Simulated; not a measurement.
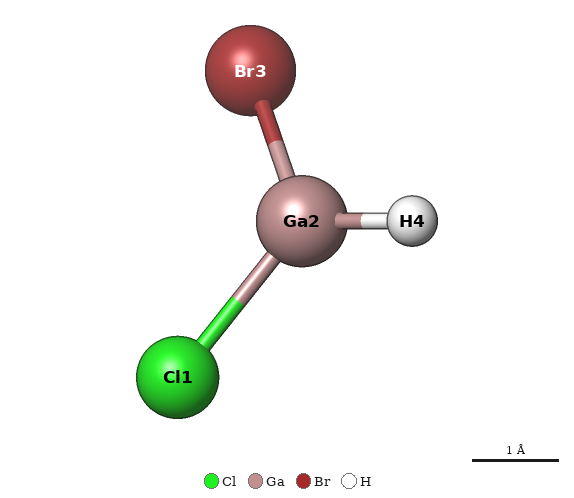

(Drawn from a calculation with the program.)

Atoms carry their numbers in the input. Geometry: moved along internal coordinates away from the minimum.

List the bonds and their lengths.

```csv
bond,length (Å)
Cl1–Ga2,2.324
Ga2–Br3,2.272
Ga2–H4,1.547
```

Run time: the PBE-D4/def2-TZVPP run behind this (4 atoms in its input) took 1.3 s of wall time on 4 threads (processor not recorded). The program was a development build.
